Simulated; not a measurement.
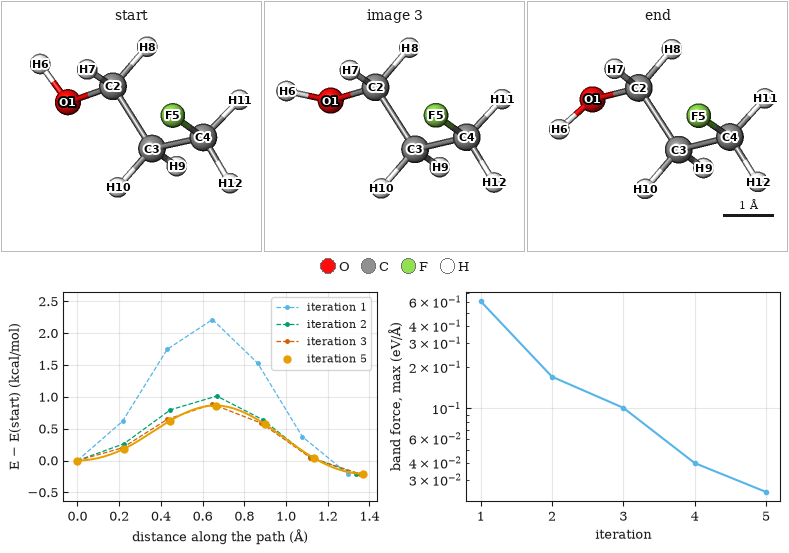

NEB run on C3H7FO. Images are numbered from 0 (start) to 6 (end). The plot follows the band through its iterations. A ball-and-stick model, seen from a free direction.

Method: RKS B3LYP-D4/6-31G* in the program.

The input:
```yaml
crystal:
  periodic: [false, false, false]
  atoms:
    - { symbol: O, position_ang: [-1.158889, -0.830896, 1.667715] }
    - { symbol: C, position_ang: [-0.860006, -0.418931, 0.339112] }
    - { symbol: C, position_ang: [0.566683, 0.113386, 0.332918] }
    - { symbol: C, position_ang: [1.020021, 0.551389, -1.046855] }
    - { symbol: F, position_ang: [0.174593, 1.553069, -1.528448] }
    - { symbol: H, position_ang: [-2.091528, -1.091854, 1.695324] }
    - { symbol: H, position_ang: [-1.542758, 0.371197, -0.004586] }
    - { symbol: H, position_ang: [-0.944344, -1.260962, -0.369621] }
    - { symbol: H, position_ang: [1.245229, -0.66798, 0.699055] }
    - { symbol: H, position_ang: [0.636751, 0.955966, 1.03052] }
    - { symbol: H, position_ang: [0.991588, -0.282219, -1.761522] }
    - { symbol: H, position_ang: [2.03966, 0.952736, -1.019611] }
basis:
  gaussian: { orbitals: "6-31G*" }
hamiltonian:
  xc: b3lyp
  dispersion: d4
neb:
  order_check: false
  images: 5
  f_tol: 0.03
  max_iterations: 60
  initial_path: idpp
  final_atoms:
    - { symbol: O, position_ang: [-1.37545146, -1.10660725, 1.43701362] }
    - { symbol: C, position_ang: [-0.91535454, -0.55163051, 0.21133887] }
    - { symbol: C, position_ang: [0.49098036, 0.04053185, 0.32687825] }
    - { symbol: C, position_ang: [1.00917754, 0.58398108, -0.99233906] }
    - { symbol: F, position_ang: [0.16436712, 1.59867098, -1.44648292] }
    - { symbol: H, position_ang: [-1.49998817, -0.37429689, 2.0604086] }
    - { symbol: H, position_ang: [-1.60688666, 0.21120404, -0.17350522] }
    - { symbol: H, position_ang: [-0.91298153, -1.38110701, -0.50490226] }
    - { symbol: H, position_ang: [1.17947489, -0.7314708, 0.693451] }
    - { symbol: H, position_ang: [0.49030638, 0.85173074, 1.0684544] }
    - { symbol: H, position_ang: [1.03664807, -0.19933068, -1.76140578] }
    - { symbol: H, position_ang: [2.016708, 1.00322544, -0.8849085] }
```

Command:
```bash
dft run input.yaml --threads 1 --pin off --max-ram 2048MiB --backend cpu --events-out ev --progress --plain --runs-dir out
```

Did the band converge, and can the barrier be trusted?

Answer. The result is final at these settings. The band converged in 5 iterations. The largest component of the band force went from 0.61 to 0.025 eV/Å. The climbing image converged on the top of the path. Its vibrational analysis gives one imaginary mode (285i cm⁻¹), as a transition state must have. The first iteration put the highest image at 2.22 kcal/mol. Forward barrier 0.86 kcal/mol, backward barrier 1.07 kcal/mol, with image 3 at the top; the reaction energy is −0.21 kcal/mol.

Wall time of the runs: B3LYP-D4/6-31G* path search (12 atoms), 1.8 min; B3LYP-D4/6-31G* vibrational analysis, 2.9 min. They ran on one thread of Intel Xeon Platinum 8488C (Sapphire Rapids). This isn't a like-for-like benchmark. The hosts were shared, and the program was a development build.
